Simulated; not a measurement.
## TiO2 monolayer (2H), mode at q = (0.333, 0.333, 0) of 296.3i cm⁻¹, pattern of space group no. 150: energy from the parent against largest atomic shift, fitted and tested on a withheld row

System: TiO2 monolayer (2H), mode at q = (0.333, 0.333, 0) of 296.3i cm⁻¹, pattern of space group no. 150, 3 Ti and 6 O in the cell. Cell as run: a = 4.992, b = 4.992, c = 28.700 Å, angles 90.0, 90.0, 60.0°, 9 atoms. From the study “TiO2 monolayer (2H): following an unstable mode”.

Method: DFT PBE, scalar-relativistic, plane waves, PAW. Settings shared by all rows: cutoff 420 eV. Each path keeps the symmetry of its pattern, so a lower phase may lie along a pattern not tried. In a sheet or slab the interpolated bending branch near Γ is rough, since the rotational sum rule isn't imposed. The starting cell was built on a prototype and not taken from a measurement.

Computed values, one withheld:

| largest atomic shift (Å) | energy from the parent (meV/atom) |
| --- | --- |
| 0 | 0.0 |
| 0.04 | ? |
| 0.08 | -10.5 |
| 0.14 | -25.0 |
| 0.22 | -35.2 |
| 0.32 | -6.9 |
| 0.45 | 139.2 |

Choose a law, fit it, and give the withheld energy from the parent (largest atomic shift = 0.04 Å).

**Law.** Measured from the parent, where it is zero, the energy is expanded in even powers of the amplitude, as for a mode whose two signs are alike. In symbols, E = c2 u² + c4 u⁴ + c6 u⁶, with energy from the parent in meV/atom.

**Fit.** Least squares on 5 rows gives c2 = -1547.16, c4 = 18018.8 and c6 = -34492.1.

| largest atomic shift (Å) | computed | fit | computed − fit |
| --- | --- | --- | --- |
| 0.08 | -10.5 | -9.17 | -1.33 |
| 0.14 | -25.0 | -23.66 | -1.34 |
| 0.22 | -35.2 | -36.58 | 1.38 |
| 0.32 | -6.9 | -6.52 | -0.38 |
| 0.45 | 139.2 | 139.17 | 0.03 |

The quadratic term is negative, so the parent is unstable along this mode; the fit's minimum lies at u = 0.224 Å, 36.6 meV/atom down.

**Prediction.** At largest atomic shift = 0.04 Å the law predicts -2.43 meV/atom. The computed value is -2.9 meV/atom, 0.47 below the prediction. The row lies between zero, where the law vanishes, and the first fitted row, so this is an interpolation. The miss is smaller than the rms residual of the fit, 1.06.

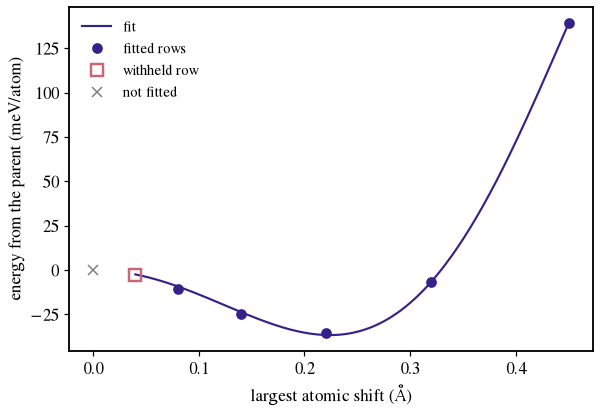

The rows, the fitted law and the withheld row.

Wall times in the study that this comes from, which may hold more runs than are used here (PBE, TiO2, cutoff 420 eV), all on 8 threads of Arm Neoverse V1, shared host:

| run | atoms | k-mesh | q-mesh | runs | wall time |
| --- | --- | --- | --- | --- | --- |
| SCF | 3 | 9×9×1 | – | 1 | 1.1 s |
| cell relaxation | 3 | 9×9×1 | – | 3 | 1.6 to 8.9 s each |
| cell relaxation | 3 | 12×12×1 | – | 5 | 3.6 s to 2 min each |
| DFPT phonons and Raman tensors | 3 | 12×12×1 | – | 1 | 83 s |
| DFPT phonons | 3 | 12×12×1 | 6×6×1 | 1 | 3.5 min |
| SCF | 3 | 12×12×1 | – | 23 | 1.1 to 30 s each |
| DFPT phonons and Raman tensors | 3 | 9×9×1 | – | 2 | 3.1 to 3.2 min each |
| cell relaxation | 3 | 8×8×1 | – | 1 | 5.3 s |
| DFPT phonons and Raman tensors | 3 | 8×8×1 | – | 1 | 1.9 min |
| SCF | 9 | 6×6×1 | – | 7 | 2.8 to 4.5 s each |

[Hosts, paths, dates, database ids (printed as entryN), source tags and the programs' standing remarks are cut or masked in the printed files.]
